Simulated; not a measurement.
# Si: band-structure calculation

- system: Si (Fd-3m, 2 atoms in the cell)
- method: DFT r2SCAN, scalar-relativistic, plane waves, PAW, no spin polarisation

The structure was made by a generator, so it may or may not be a known phase. Figures and captions count atoms from 1; the log counts them from 0 in places.

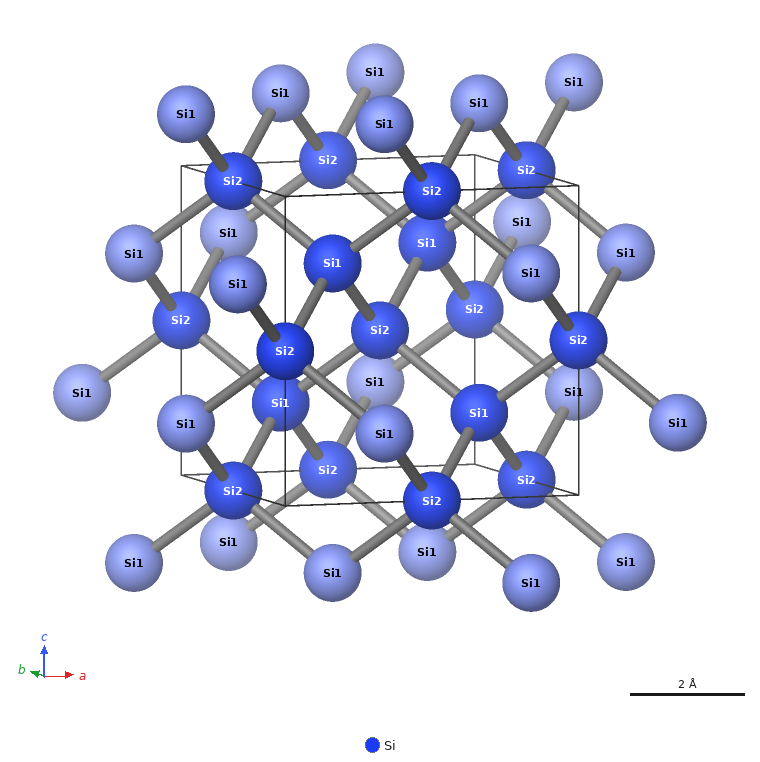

Fig. 1: The input geometry (ball-and-stick view of the cell 4 times as large as that of the calculation, set on its symmetry axes, seen slightly off an axis; neighbours outside the cell are drawn fainter; atoms are numbered from 1 in the order of the input). An atom can appear more than once, as a periodic image.

**Input**
```yaml
crystal:
  lattice:
    - [0.0, 2.7348876228, 2.7348876228]
    - [2.7348876228, 0.0, 2.7348876228]
    - [2.7348876228, 2.7348876228, 0.0]
  atoms:
    - { symbol: Si, position: [0.75, 0.75, 0.75] }
    - { symbol: Si, position: [0.5, 0.5, 0.5] }
basis:
  ecutwfc: 500
kpoints:
  mp_grid: { grid: [8, 8, 8] }
  band_path:
    path:
      - [[0.0, 0.0, 0.0], [0.5, 0.0, 0.5], [0.625, 0.25, 0.625]]
      - [[0.375, 0.375, 0.75], [0.0, 0.0, 0.0], [0.5, 0.5, 0.5], [0.5, 0.25, 0.75], [0.5, 0.0, 0.5]]
    npoints: 14
hamiltonian:
  xc: r2scan
scf:
  occupations: { method: gaussian, width: 0.02 }
  n_extra_bands: 6
output:
  forces: true
  stress: true
  eigenvalues: true
  populations: true
  dos: { projected: true, de: 0.02, nscf_kmesh: { grid: [12, 12, 12] } }
  bader: true
  write_density: true
  write_potential: true
  elf: true
  volumetric_format: npy
```

Hardware: 1 thread of Intel Xeon @ 2.70GHz, 189 GiB of memory available, shared host.

Command:
```bash
dft run input.yaml --threads 1 --pin off --max-ram 2560MiB --backend cpu --events-out ev --progress --plain --runs-dir out
```

**Output**
```
scf.n_extra_bands = 6 over 4 filled bands (N_el = 8.0): the run solves 10 bands
Engine: dft, x86_64-unknown-linux-gnu
Pseudopotentials: kind: paw
Pseudopotential: Si, paw, valence charge 4, recommended cutoff 500 eV (meta_gga), Si.paw
Functional definition: r2SCAN
  parameter k0 = 0.174
  parameter k1 = 0.065
  parameter a1 = 4.9479
  exchange = r2scan_x(k0 = k0, k1 = k1, a1 = a1)
  correlation = r2scan_c
Crystal: 2 atoms, lattice volume = 40.912 Å³
Basis set: ecut = 500 eV, 1037 PW (Γ), exchange–correlation on 120×120×120 points (64 copies of the dense FFT grid, shifted against one another)
Bands: 10, of which v1, the nominal top of the filled ones, is band 4 counted from 1 (3 counted from 0)
Symmetry: 48 space group operations
Space group: Fd-3m (ITA 227), of the structure as read, at distance tolerance 3.4e-5 Å
k-points: 29 of 512
Non-local potential: Si, projectors of the file, l = 0: 2, l = 1: 2, l = 2: 2
PAW form: soft (Blöchl's): semilocal exchange-correlation on the pseudo side does not see the compensation charge
PAW frozen core: Si, regenerated for the run's functional (the file was generated under x = pbe(κ = 0.804, μ = 0.2195149727645171), c = pbe(β = 0.06672455060314922))
PAW one-centre angular grid: Si, 302 points (default); XC on 160 Gauss nodes
Initial density: superposition of atomic densities (neutral atoms: chi_scale 0, normalization atom), corrected by the library's trained network
Initial wavefunctions: pseudopotential atomic-orbital guess
Functional: x = r2scan, c = r2scan; τ floored in thin density (d = 2e-4 eV/Å³)
SCF iter   1: F=—  HF=-1278.113464 eV  |F-HF|=—  |Δ(HF+E_count)|=         —  Δρ=3.10e-3  dr2=3.30e-3  dr2_τ=1.16e-2  ethr=1.77e-3  ⟨swp⟩=6.2  Hψ=2403  notcnv=0  defer=2
preconditioner: auto → none  [insulator: Δε(μ)=0.800 eV  Ē_g=11.627 eV  σ=0.020 eV  W_gap=1.00  n_scr=8 (ndim 8)  ℏωp=16.4 eV  f_vac=0.000  D(μ)=0.00/eV (n_scr^D=0)  ε∞_Penn≈3.0]
SCF iter   2: F=—  HF=-1278.127758 eV  |F-HF|=—  |Δ(HF+E_count)|=   1.43e-2  Δρ=1.80e-3  dr2=9.25e-4  dr2_τ=4.78e-6  ethr=4.12e-5  ⟨swp⟩=2.0  Hψ=762  notcnv=0  defer=50
SCF iter   3: F=—  HF=-1278.127705 eV  |F-HF|=—  |Δ(HF+E_count)|=   5.25e-5  Δρ=1.73e-4  dr2=6.64e-6  dr2_τ=4.90e-7  ethr=1.16e-5  ⟨swp⟩=2.0  Hψ=307  notcnv=0  defer=50
SCF iter   4: F=—  HF=-1278.127716 eV  |F-HF|=—  |Δ(HF+E_count)|=   1.03e-5  Δρ=4.06e-5  dr2=2.30e-7  dr2_τ=4.72e-9  ethr=8.30e-8  ⟨swp⟩=2.4  Hψ=357  notcnv=0  defer=50
iter 5 did not close the SCF: its close was put off for the readings that it lacked (scf_convergence_deferred on its scf_iter line)
SCF iter   5: F=-1278.127716 eV  HF=-1278.127716 eV  |F-HF|=5.98e-9  |Δ(HF+E_count)|=   5.98e-7  Δρ=6.34e-6  dr2=8.46e-9  dr2_τ=4.98e-11  ethr=2.87e-9  ⟨swp⟩=2.0  Hψ=356  notcnv=0  defer=50
SCF iter   6: F=-1278.127716 eV  HF=-1278.127716 eV  |F-HF|=9.05e-11  |Δ(HF+E_count)|=   6.70e-9  Δρ=8.30e-7  dr2=1.46e-10  dr2_τ=6.41e-13  ethr=1.06e-10  ⟨swp⟩=9.9  Hψ=1759  notcnv=0
SCF 1 converged in 6 iterations: F = -1278.127716 eV  dr2 = 1.46e-10
  greatest PAW one-centre occupation: 0.642 electrons in one spin orbital (limit 2), on the Si atom at site 1 (counted from 0), in its partial waves of l = 0
NSCF: frozen V_eff on 86 k-points
NSCF: frozen V_eff on 72 k-points
SCF converged after 6 iterations
Free energy (F): -1278.127716 eV
Harris-Foulkes:  -1278.127716 eV  (|F-HF|=9.05e-11)
Internal energy: -1278.127716 eV  (E = F + TS)
E sigma→0 (E₀):  -1278.127716 eV
Fermi energy:    6.346305 eV
--- Per-component energies (eV) ---
  E_band       = 5.587644
  E_kinetic    = 80.346582
  E_local      = -54.623955  (includes V_loc(G=0)·N_el)
  E_nonlocal   = 49.801857
  E_hartree    = 15.157020
  E_xc         = -102.793987
  E_vxc        = -99.191869  (∫ρ·V_xc dr)
  E_paw        = -1038.963160  (= ΣΔE_a)
  E_vpaw       = -4.942039  (= ΣTr[D̂ρ^β])
  E_aug_tail   = 0.000008  (compensation charges beyond the density's cutoff)
  E_vtau       = 3.883010  (kinetic-family band-sum trace: ∫τ·v_τ [+ j·A + Jᵃ·Aᵃ] dr)
  E_ewald      = -226.899216
  E_core_change = -0.152866  (= ΣΔE_core)
  E_smearing   = -0.000000  (= −TS)
  E_closure    = 0.000000  (closes the sum)
  Σ components = -1278.127716   (vs F -1278.127716, Δ=0.00e0)
--- Forces (eV/Å), atoms counted from 1 ---
  atom   1  Si    -0.00000000     0.00000000    -0.00000000
  atom   2  Si    -0.00000000     0.00000000    -0.00000000
  max |Σ_I F_I| component: 4.39e-17 eV/Å
--- Stress (GPa, compression-positive) ---
       -1.316488       0.000000       0.000000
        0.000000      -1.316488       0.000000
       -0.000000       0.000000      -1.316488
  P = ⅓ Tr σ = -1.3165 GPa (-13.165 kbar)
--- Band table (eV; the first three rows and the last of 29) ---
  k-point 0: bands = ["-6.4535", "5.9302", "5.9302", "5.9302", "8.6633", "8.6633", "8.6633", "9.6460", "14.0209", "14.0209"]
  k-point 1: bands = ["-6.2425", "4.2984", "5.6303", "5.6303", "8.6590", "9.1047", "9.1047", "10.9953", "13.5524", "13.5524"]
  k-point 2: bands = ["-5.6273", "1.8945", "5.1376", "5.1376", "8.2086", "9.6559", "9.6559", "13.2922", "13.5270", "13.5270"]
  k-point 28: bands = ["-2.0018", "-2.0018", "1.9906", "1.9906", "10.5180", "10.5180", "11.2653", "11.2653", "17.0639", "17.0639"]
--- Löwdin populations: 2 sites ---
  site symbol       q [e]
     0     Si      3.9609
     1     Si      3.9609
  spilling = 0.009780 (of n_electrons = 8.000000)
--- Bader charges: 2 sites ---
  site symbol  charge [e]  shift [e]
     0     Si      0.0000     0.0000
     1     Si      0.0000     0.0000
  estimated error of the sums over rays = 1.0e-4 e
```

**File bader_charges.tsv**
```
# site	symbol	x_ang	y_ang	z_ang	partial_charge_e	electrons	volume_ang3	relative_density_drop	shared_charge_e	partial_wave_shift_e
# quadrature_error_electrons = 1.0e-4
0	Si	4.1023	4.1023	4.1023	-0.00005	14.00005	20.46	-	-0.00005	0.00001
1	Si	2.7349	2.7349	2.7349	0.00005	13.99995	20.46	-	0.00005	0.00001
```

**File populations.tsv**
```
# site	symbol	l	j	q
# orbitals = lowdin
# n_electrons = 8.000000
# spilling = 0.009780
0	Si	0_3S	-	1.176865
0	Si	1_3P	-	2.784013
1	Si	0_3S	-	1.176865
1	Si	1_3P	-	2.784013
```

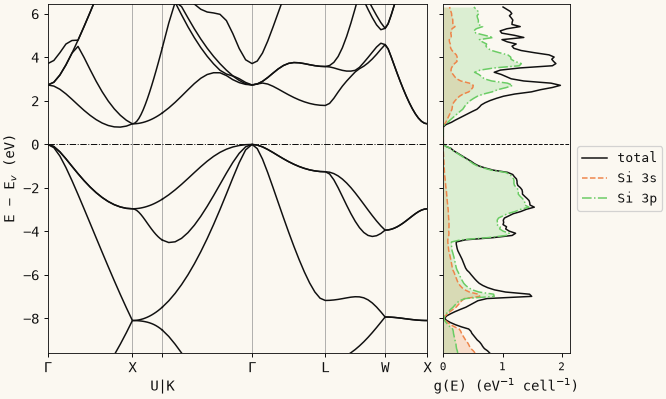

Fig. 2: Band structure along Γ–X–U|K–Γ–L–W–X and density of states (projected on Löwdin-orthogonalised atomic shells), with energies from the valence-band top. There is a gap of 0.80 eV on this path, indirect, from Γ to between Γ and X.

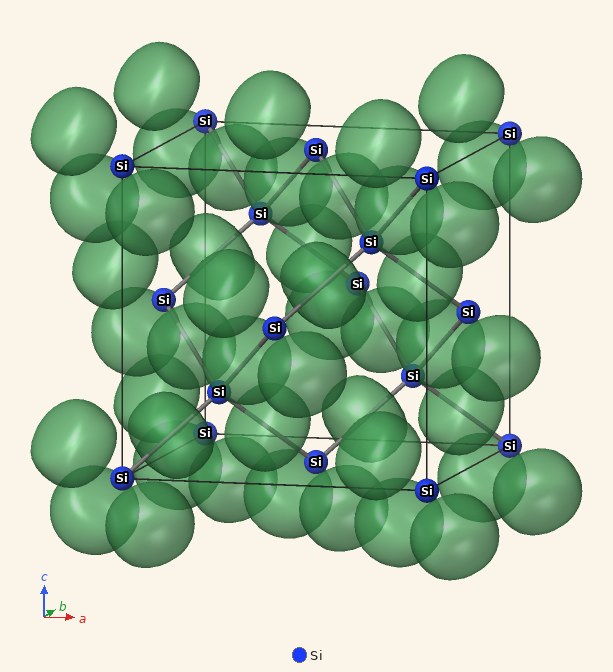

Fig. 3: Isosurface of the ELF at 0.75 (green), seen slightly off an axis. Only the valence region is drawn (cores and ρ < 0.01 e/Å³ removed). Sticks mark near contacts. The outline is the cell set on symmetry axes. Profiles from the grid: Si–Si (2.37 Å): the ELF peaks at about 0.95 between the atoms, which marks a shared electron pair. In a PAW calculation such maps are meaningful between the atoms, not at the nuclei.

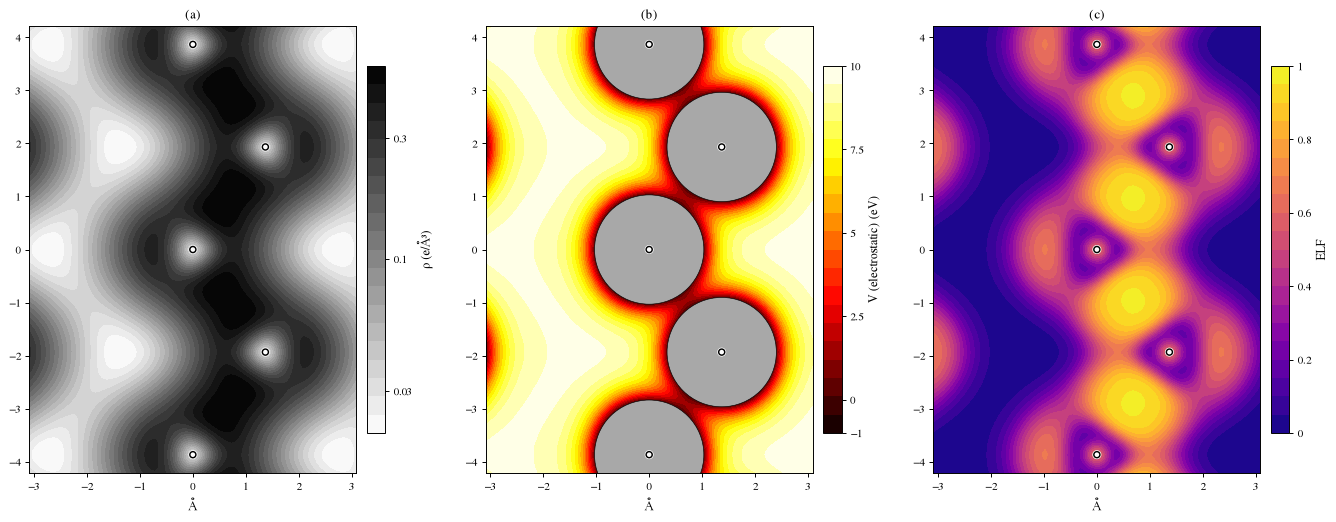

Fig. 4: (a) valence electron density; (b) electrostatic potential (local pseudopotential plus Hartree) felt by an electron; (c) electron localisation function on the (110) plane of the conventional cell. Circles mark the nuclei in the plane (Si). Grey discs, where drawn, cover atomic cores. The section cuts through Si sites. Si–Si (2.37 Å): ρ is about 0.57 e/Å³ halfway, a local maximum along the line; the ELF peaks at about 0.95 between the atoms, which marks a shared electron pair. Away from the nuclei the density in this plane falls to 0.02 e/Å³ at its lowest. Outside the cores the potential energy rises away from the atoms and is highest about 2.4 Å from the nearest atoms; outside the discs it spans about 10 eV, and its zero is arbitrary.

**Summary**

| quantity | value |
| --- | --- |
| outcome | converged |
| space group (tolerance 0.01 Å) | Fd-3m (227) |
| electrons treated | 8 |
| free energy | −1278.1277 eV |
| Fermi energy | 6.346 eV |
| gap on the k-point mesh | 0.83 eV |
| gap on the band path | 0.80 eV |
| pressure | −1.32 GPa |
| largest force (length of the vector) | under 0.001 eV/Å |
| wall time | 38 s |
| peak memory | 0.43 GiB |
